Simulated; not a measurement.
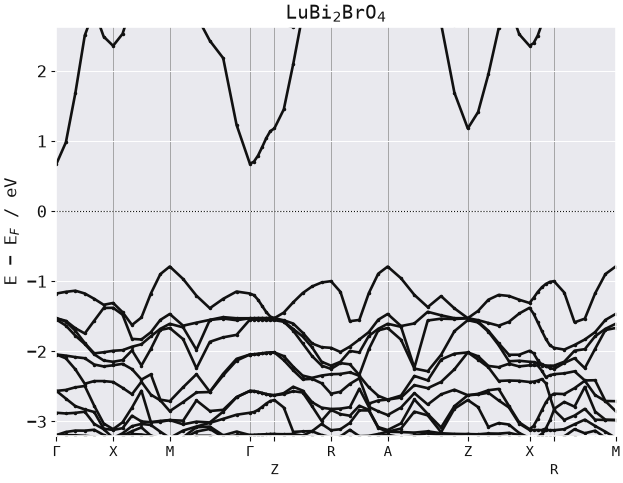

Band structure. Energies are counted from the Fermi level. The path runs straight from each named point to the next. The path has few k points, so lines between them are rough.

> Which Bravais lattice do the labels of the path belong to?

A primitive tetragonal lattice: the path Γ–X–M–Γ–Z–R–A–Z–X–R–M runs through the special points of its Brillouin zone.

System: LuBi₂BrO₄, space group P4/mmm (No. 123), 8 atoms in the cell, a structure borrowed from another compound.

Level of theory: DFT with r2SCAN, PAW plane waves, no spin polarisation, 7×7×3 k mesh, 500 eV cutoff, Fermi-Dirac smearing of 0.09 eV.

> Read off the fundamental gap and say whether it is direct.

The bands leave a gap. The gap along this path is 1.47 eV and indirect, from the valence-band top at M to the conduction-band bottom at Γ; the smallest direct gap is 1.85 eV, at Γ.

> How many bands meet at the valence-band top?

The top valence level at M is a single band, not degenerate (spin aside).

> What are the direct gaps at Z, X and Γ?

The direct gaps are 2.71 eV at Z, 3.67 eV at X and 1.85 eV at Γ.

The structure was built from a prototype or by substitution, so it need not be a known phase. The atoms aren't at rest in this cell (largest force 1.7 eV/Å), so the relaxed material can differ. The cell is at −6 GPa in this functional. Spin-orbit coupling is left out, which matters for Bi and Lu.

Timing: the run behind this (8 atoms in its input) needed 76 s of wall time on one thread (processor not recorded). The program was a development build.
